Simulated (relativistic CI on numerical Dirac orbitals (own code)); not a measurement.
**Relativistic CI calculation for Mn³⁺**

- system: Mn³⁺.
- method: Dirac-Coulomb-Breit CI, KLI orbitals optimised for each configuration, model QED (radiative potential, 1s self-energy scaled to tabulated hydrogen-like ionisation energies), valence Slater integrals scaled by 0.7, Kramers-Heisenberg scattering through one core-hole configuration in a parametric crystal field (relativistic CI on numerical Dirac orbitals, in-house)

The input:
```
atom Mn  Z=25  charge=3  electrons=22
nucleus A=55  rms_radius_fm=3.7057
hamiltonian dirac-coulomb  breit=on  qed=on  c_scale=1
orbitals kli  potential=per-configuration
slater_scale 0.7
correlation none
mixing on
configurations
  [Ar] 3d4
  [He] 2s2 2p5 3s2 3p6 3d5
end
rixs L2,3 T=10 core_hole_width=0.6
crystal_field D3d 10Dq=11400 Dsigma=510 Dtau=350
```

Launched within a batch (the task file carries these settings):
```bash
python <driver script> task.json out
```

The program writes its results to a structured record and prints no log; tables and figures of this report are taken from that record.

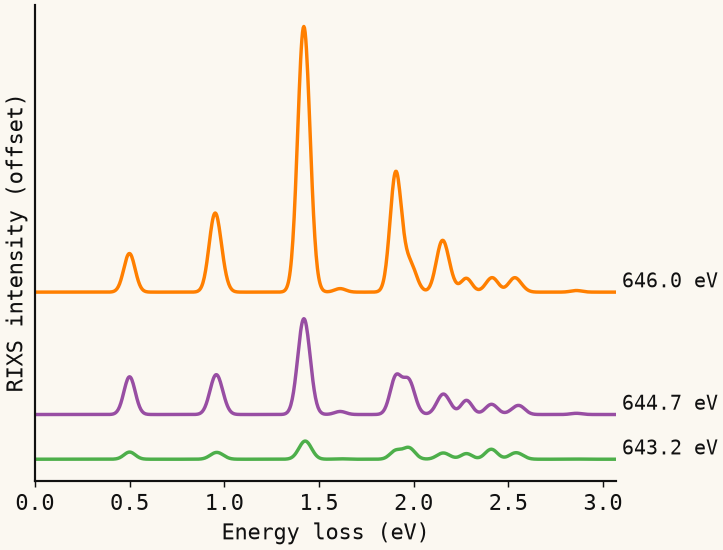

Resonant inelastic X-ray scattering at the L₂,₃ edge of Mn³⁺, [Ar] 3d⁴, in a field of D3d symmetry with 10Dq = 11,400, Dσ = 510, Dτ = 350 cm⁻¹, for three incident energies; the elastic line is left out and the lowest final levels are broadened by a Gaussian of 0.07 eV. Computed by the Kramers–Heisenberg formula on Dirac–Coulomb–Breit multiplets, Slater integrals scaled by 0.7, 10 K, core-hole width 0.6 eV, all polarisations summed. At 643.2 eV the curve peaks at 0.50, 0.96, 1.4, 2.0, 2.2, 2.3, 2.4 and 2.5 eV; among the strongest single levels are 1.45 eV (E, S = 2.0, 5 %), 0.502 eV (E, S = 1.0, 5 %) and 2.40 eV (E, S = 1.0, 5 %). At 644.7 eV the curve peaks at 0.50, 0.96, 1.4, 1.9, 2.2, 2.3, 2.4 and 2.6 eV; among the strongest single levels are 1.41 eV (A₁+A₂, S = 2.0, 39 %), 1.43 eV (E, S = 2.0, 30 %) and 0.502 eV (E, S = 1.0, 22 %). At 646.0 eV the curve peaks at 0.50, 0.95, 1.4, 1.9 and 2.2 eV; among the strongest single levels are 1.41 eV (A₁+A₂, S = 2.0, 100 %), 1.42 eV (E, S = 2.0, 77 %) and 1.43 eV (E, S = 2.0, 71 %). Percentages refer to the strongest inelastic level of all.

Results in brief:

```
quantity                      value
 outcome                  converged
hardware  1 CPU thread, shared host
CPU time                      1.7 s
```

Notes:

To bear in mind: free-ion energies: absolute edge positions are off by a few eV from solids; atomic spin-orbit and Slater integrals without covalency.
